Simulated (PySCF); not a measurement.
# [Er(H2O)8]3+: forces at shaken geometries

How stiff is [Er(H2O)8]3+? Its atoms are displaced at random by several amounts. The species was built from a template and needn't be a known compound.

Program: PySCF 2.14.0. Level of theory: B3LYP, Er lcecp-1-SVP with ECP57, O def2-SVP, H def2-SVP; scalar-relativistic core potentials, no spin–orbit coupling. These are calculated values, not measurements.

1 further run of the same task is left out (for a known fault of the program).

### 1 Starting geometry

25 atoms, charge 3, spin multiplicity 1.

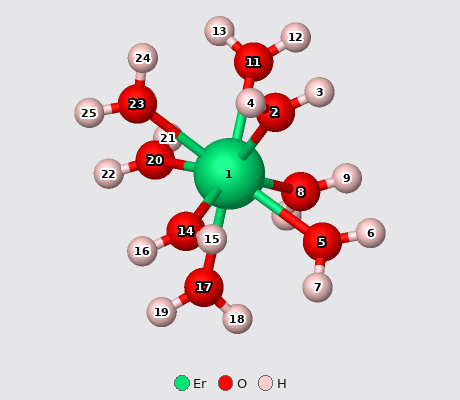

The structure; erbium green, oxygen red, hydrogen pink; atoms are numbered from 1 in the order of the file.

Coordinates:

```
Er    0.00000    0.00000    0.00000
O     2.08737   -0.00002    1.24545
H     2.26780   -0.00002    2.20355
H     2.97013   -0.00003    0.83238
O     0.00002    2.08737    1.24545
H     0.00002    2.26780    2.20355
H     0.00003    2.97013    0.83238
O    -2.08737    0.00002    1.24545
H    -2.26780    0.00002    2.20355
H    -2.97013    0.00003    0.83238
O    -0.00002   -2.08737    1.24545
H    -0.00002   -2.26780    2.20355
H    -0.00003   -2.97013    0.83238
O     1.47601    1.47598   -1.24545
H     2.10022    2.10017   -0.83238
H     1.60360    1.60356   -2.20355
O    -1.47598    1.47601   -1.24545
H    -2.10017    2.10022   -0.83238
H    -1.60356    1.60360   -2.20355
O    -1.47601   -1.47598   -1.24545
H    -2.10022   -2.10017   -0.83238
H    -1.60360   -1.60356   -2.20355
O     1.47598   -1.47601   -1.24545
H     2.10017   -2.10022   -0.83238
H     1.60356   -1.60360   -2.20355
```

Formal oxidation states: Er +3. Each metal's 11 4f electrons lie in its core potential, so multiplicities, spins and levels count the valence alone. An earlier session relaxed this geometry at B3LYP, Er lcecp-1-SVP with ECP57, O def2-SVP, H def2-SVP (singlet, point group D4d). Its vibrations showed it to be a saddle point, relaxed within its symmetry.

Its energy there is -648.514878 Eh.

### 2 Atoms moved at random, σ = 0.15 Å

The input, run.py (the lines that set the calculation):

```python
mol = gto.M(atom='''
Er     0.04750    -0.03554    -0.28021
O      2.14589    -0.12850     1.28058
H      2.37285    -0.00568     2.32877
H      3.15312    -0.40768     0.82084
O      0.09356     1.92774     0.80197
H      0.01911     2.35645     2.24870
H      0.05278     3.10881     0.90307
O     -2.13421    -0.00864     1.02939
H     -2.22604    -0.12041     2.12351
H     -2.79998     0.02973     0.55569
O     -0.13556    -1.86496     1.41351
H      0.12788    -2.44841     2.17839
H      0.00641    -3.01837     0.78387
O      1.23233     1.58352    -1.18330
H      1.95512     2.25842    -0.78519
H      1.50528     1.66078    -1.85605
O     -1.49778     1.60992    -1.27173
H     -2.32588     1.92090    -0.80521
H     -1.77708     1.75761    -2.13653
O     -1.37634    -1.37076    -1.05930
H     -1.84041    -2.17045    -0.60351
H     -1.66860    -1.38654    -2.45584
O      1.29213    -1.29885    -1.28792
H      2.01005    -2.24378    -0.74349
H      1.76787    -1.70530    -2.00002''',
    basis={'Er': 'lcecp-1-SVP', 'O': 'def2-SVP', 'H': 'def2-SVP'},
    ecp={'Er': 'lcecp-1-SVP'},
    charge=3, spin=0)
mf = dft.RKS(mol, xc='B3LYP')
mf.grids.atom_grid = (50, 194)  # f atoms: unpruned, at least (60, 302)
mf = mf.density_fit()  # fitting sets: Er AutoAux, O def2-universal-JKFIT, H def2-universal-JKFIT
mf.conv_tol = 1e-08; mf.max_cycle = 55
mf.kernel(dm0)  # dm0: the density of the relaxed state
```

On the command line:

```console
$ OMP_NUM_THREADS=4 python run.py
```

Log:

```text
init E= -645.783142935309
  HOMO = -1.04012971876989  LUMO = -0.895115134452737  gap/eV = 3.94605
cycle= 1 E= -647.58199942887  delta_E= -1.8  |g|= 1.22  |ddm|= 1.74
  HOMO = -0.468479504626285  LUMO = -0.455729928575187  gap/eV = 0.34693
cycle= 2 E= -646.340722369717  delta_E= 1.24  |g|= 2.64  |ddm|= 2.76
  HOMO = -0.703000035677774  LUMO = -0.507781727739687  gap/eV = 5.31216
cycle= 3 E= -647.884197419331  delta_E= -1.54  |g|= 0.302  |ddm|= 2.04
  HOMO = -0.703376726907834  LUMO = -0.517988037700222  gap/eV = 5.04468
cycle= 4 E= -647.897308555421  delta_E= -0.0131  |g|= 0.198  |ddm|= 0.32
  HOMO = -0.709828531886874  LUMO = -0.517882190738546  gap/eV = 5.22313
cycle= 5 E= -647.904688997298  delta_E= -0.00738  |g|= 0.0414  |ddm|= 0.143
  HOMO = -0.709406041851196  LUMO = -0.517504664253793  gap/eV = 5.22190
cycle= 6 E= -647.904962612716  delta_E= -0.000274  |g|= 0.0199  |ddm|= 0.036
  HOMO = -0.71041975381693  LUMO = -0.517627302516033  gap/eV = 5.24615
cycle= 7 E= -647.905036697187  delta_E= -7.41e-05  |g|= 0.00403  |ddm|= 0.0135
  HOMO = -0.710526264253045  LUMO = -0.517608095287093  gap/eV = 5.24957
cycle= 8 E= -647.905039727614  delta_E= -3.03e-06  |g|= 0.00144  |ddm|= 0.00321
  HOMO = -0.710542291908952  LUMO = -0.517648331482018  gap/eV = 5.24891
cycle= 9 E= -647.905040125268  delta_E= -3.98e-07  |g|= 0.000464  |ddm|= 0.00116
  HOMO = -0.710577628965128  LUMO = -0.517646311901084  gap/eV = 5.24993
cycle= 10 E= -647.905040167297  delta_E= -4.2e-08  |g|= 8.01e-05  |ddm|= 0.000414
  HOMO = -0.710574312708445  LUMO = -0.517647339467343  gap/eV = 5.24981
cycle= 11 E= -647.905040168093  delta_E= -7.96e-10  |g|= 5.38e-05  |ddm|= 8.54e-05
  HOMO = -0.710576036281959  LUMO = -0.517646835510599  gap/eV = 5.24987
Extra cycle  E= -647.905040166801  delta_E= 1.29e-09  |g|= 9.85e-05  |ddm|= 9.97e-05
converged SCF energy = -647.905040166801
```

It took 3.4 min on 4 threads of Arm Neoverse V1, shared host.

It gives: E = -647.905040 Eh (+16.595 eV from the relaxed state), HOMO -19.34 eV, LUMO -14.09 eV, Mulliken charge on Er1 +0.77 e, largest force component 28.966 eV/Å. 

| atom | Fx | Fy | Fz (eV/Å) |
| --- | --- | --- | --- |
| Er1 | -1.849 | 2.765 | 4.721 |
| O2 | 4.766 | -0.864 | 0.981 |
| H3 | -0.660 | -0.429 | -3.604 |
| H4 | -4.088 | 1.352 | 2.293 |
| O5 | -0.567 | 8.244 | 7.699 |
| H6 | 0.192 | -2.355 | -4.281 |
| H7 | 0.119 | -4.862 | -1.756 |
| O8 | 12.116 | -0.812 | 11.398 |
| H9 | -0.547 | 0.458 | -4.664 |
| H10 | -11.606 | 0.454 | -6.610 |
| O11 | 1.095 | -6.892 | -2.416 |
| H12 | -0.189 | 1.599 | 0.366 |
| H13 | -0.903 | 4.902 | 2.005 |
| O14 | -6.197 | 0.349 | 26.902 |
| H15 | -2.488 | -1.936 | 0.168 |
| H16 | 10.270 | 2.332 | -28.966 |
| O17 | -0.988 | -0.296 | 2.803 |
| H18 | 1.196 | -0.333 | 0.043 |
| H19 | -0.434 | 0.517 | -3.343 |
| O20 | -3.501 | -2.985 | -5.660 |
| H21 | 0.588 | 1.653 | -1.424 |
| H22 | 0.812 | -0.427 | 5.507 |
| O23 | 5.865 | -6.766 | 1.519 |
| H24 | -3.090 | 3.817 | -0.766 |
| H25 | 0.087 | 0.515 | -2.917 |

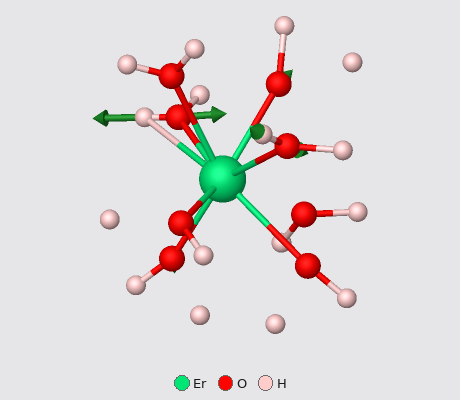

Forces as arrows, the longest for the largest force.

### 3 Atoms moved at random, σ = 0.03 Å

The input, run.py (the lines that set the calculation):

```python
mol = gto.M(atom='''
Er    -0.03198    -0.02188    -0.02319
O      2.08660    -0.05969     1.25536
H      2.28025    -0.01412     2.22439
H      2.97562     0.03161     0.83385
O      0.04507     2.08941     1.19592
H      0.03296     2.28453     2.18819
H     -0.02506     2.98286     0.83751
O     -2.04736    -0.03702     1.22988
H     -2.28793     0.02147     2.22172
H     -2.99847     0.03461     0.84063
O     -0.03275    -2.12218     1.28419
H     -0.00357    -2.24157     2.27137
H     -0.01494    -2.96699     0.81606
O      1.49028     1.43761    -1.25907
H      2.11411     2.12422    -0.81296
H      1.56111     1.60277    -2.24133
O     -1.48972     1.48057    -1.21410
H     -2.12196     2.11507    -0.81275
H     -1.53430     1.60009    -2.20328
O     -1.50779    -1.47226    -1.22382
H     -2.12078    -2.09075    -0.81992
H     -1.65327    -1.61086    -2.23832
O      1.52976    -1.45411    -1.27318
H      2.13254    -2.10902    -0.85109
H      1.62159    -1.60437    -2.22607''',
    basis={'Er': 'lcecp-1-SVP', 'O': 'def2-SVP', 'H': 'def2-SVP'},
    ecp={'Er': 'lcecp-1-SVP'},
    charge=3, spin=0)
mf = dft.RKS(mol, xc='B3LYP')
mf.grids.atom_grid = (50, 194)  # f atoms: unpruned, at least (60, 302)
mf = mf.density_fit()  # fitting sets: Er AutoAux, O def2-universal-JKFIT, H def2-universal-JKFIT
mf.conv_tol = 1e-08; mf.max_cycle = 55
mf.kernel(dm0)  # dm0: the density of the relaxed state
```

On the command line:

```console
$ OMP_NUM_THREADS=4 python run.py
```

Log:

```text
init E= -648.218992245644
  HOMO = -0.789224661889178  LUMO = -0.501689948568163  gap/eV = 7.82422
cycle= 1 E= -648.494355868523  delta_E= -0.275  |g|= 0.128  |ddm|= 0.33
  HOMO = -0.728099697782511  LUMO = -0.452470323313985  gap/eV = 7.50026
cycle= 2 E= -648.491360749084  delta_E= 0.003  |g|= 0.187  |ddm|= 0.216
  HOMO = -0.741716703824582  LUMO = -0.456798643368607  gap/eV = 7.75302
cycle= 3 E= -648.497671510905  delta_E= -0.00631  |g|= 0.0114  |ddm|= 0.12
  HOMO = -0.742247495236627  LUMO = -0.457942353568797  gap/eV = 7.73634
cycle= 4 E= -648.497692905701  delta_E= -2.14e-05  |g|= 0.00378  |ddm|= 0.0107
  HOMO = -0.742158916637471  LUMO = -0.457908993717965  gap/eV = 7.73483
cycle= 5 E= -648.4976950765  delta_E= -2.17e-06  |g|= 0.00163  |ddm|= 0.00328
  HOMO = -0.742281101170264  LUMO = -0.457924070003187  gap/eV = 7.73775
cycle= 6 E= -648.497695549251  delta_E= -4.73e-07  |g|= 0.000181  |ddm|= 0.00112
  HOMO = -0.7422851191498  LUMO = -0.457941525158983  gap/eV = 7.73738
cycle= 7 E= -648.497695555823  delta_E= -6.57e-09  |g|= 4.17e-05  |ddm|= 0.000197
  HOMO = -0.742279068287757  LUMO = -0.45793361034967  gap/eV = 7.73743
Extra cycle  E= -648.497695555694  delta_E= 1.29e-10  |g|= 5.28e-05  |ddm|= 7.21e-05
converged SCF energy = -648.497695555694
```

Wall time 2.4 min (4 threads of Arm Neoverse V1, shared host).

Result: E = -648.497696 Eh (+0.468 eV from the relaxed state), HOMO -20.20 eV, LUMO -12.46 eV, Mulliken charge on Er1 +0.87 e, largest force component 3.088 eV/Å. 

| atom | Fx | Fy | Fz (eV/Å) |
| --- | --- | --- | --- |
| Er1 | 0.661 | -0.031 | 0.248 |
| O2 | 0.596 | 0.172 | 0.322 |
| H3 | -0.156 | -0.084 | -0.665 |
| H4 | -0.589 | -0.092 | 0.250 |
| O5 | -0.076 | 0.113 | 1.961 |
| H6 | 0.078 | -0.527 | -1.425 |
| H7 | -0.021 | 0.384 | -0.475 |
| O8 | -3.088 | 0.437 | 1.325 |
| H9 | 0.794 | -0.184 | -1.694 |
| H10 | 2.085 | -0.199 | 0.499 |
| O11 | 0.023 | 1.058 | 0.571 |
| H12 | -0.020 | -0.428 | -1.149 |
| H13 | 0.027 | -0.541 | 0.415 |
| O14 | 1.125 | 1.529 | -0.004 |
| H15 | -1.347 | -1.461 | -1.144 |
| H16 | 0.128 | -0.068 | 1.134 |
| O17 | -0.033 | 0.127 | -0.884 |
| H18 | 0.193 | -0.183 | -0.372 |
| H19 | -0.199 | 0.099 | 1.108 |
| O20 | 0.175 | 0.112 | -2.769 |
| H21 | -0.506 | -0.508 | 0.369 |
| H22 | 0.326 | 0.296 | 2.303 |
| O23 | 0.003 | -0.302 | 0.573 |
| H24 | -0.282 | 0.348 | -0.254 |
| H25 | 0.104 | -0.067 | -0.243 |

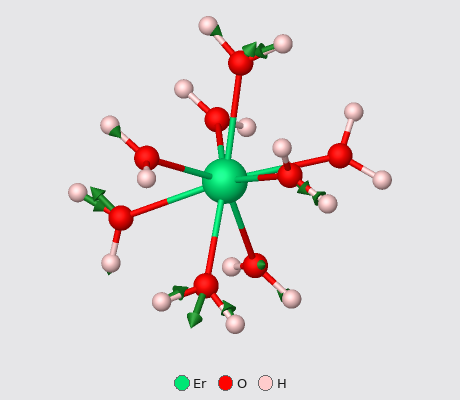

Forces as arrows, the longest for the largest force.

### 4 The displacements side by side

| σ (Å) | energy rise (eV) | harmonic estimate −½ F·u (eV) | largest force component (eV/Å) |
| --- | --- | --- | --- |
| 0.15 | 16.595 | 14.697 | 28.97 |
| 0.03 | 0.468 | 0.460 | 3.09 |

Every displacement raises the energy. For a harmonic well the rise equals −½ F·u; the two differ by at most 11 % here (a move with σ = 0.15 Å), from anharmonicity, the grid and the small forces left at the relaxed point. The bases are small and lack diffuse functions. Spin–orbit coupling is left out.
